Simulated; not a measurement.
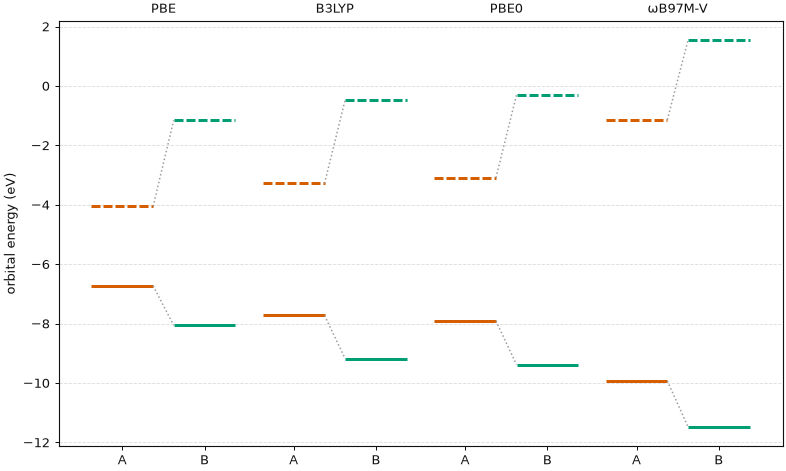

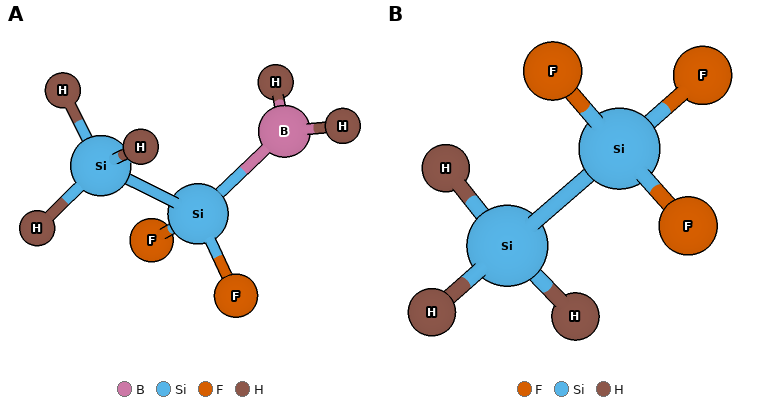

One change: A, BSi₂H₅F₂ (SMILES B[Si](F)(F)[SiH3]), becomes B, Si₂H₃F₃ (SMILES F[Si](F)(F)[SiH3]). BH₂ on Si is replaced by F. HOMO (solid) and LUMO (dashed) computed in def2-TZVPP at PBE0-D4/def2-TZVP geometries, both minima by their frequencies, gas phase. Empty levels above zero depend strongly on the basis.

**What does the change do to HOMO and LUMO?**

PBE: the HOMO falls by 1.33 eV, the LUMO rises by 2.90 eV, and the separation goes from 2.67 to 6.90 eV. B3LYP: the HOMO falls by 1.45 eV, the LUMO rises by 2.80 eV, and the separation goes from 4.45 to 8.70 eV. PBE0: the HOMO falls by 1.47 eV, the LUMO rises by 2.79 eV, and the separation goes from 4.82 to 9.08 eV. ωB97M-V: the HOMO falls by 1.54 eV, the LUMO rises by 2.67 eV, and the separation goes from 8.79 to 13.00 eV.

**Do the functionals agree on the effect?**

They agree on the direction for both levels; the HOMO shift lies between −1.54 and −1.33 eV and the LUMO shift between 2.67 and 2.90 eV, while the separations themselves differ by up to 6.1 eV between functionals.
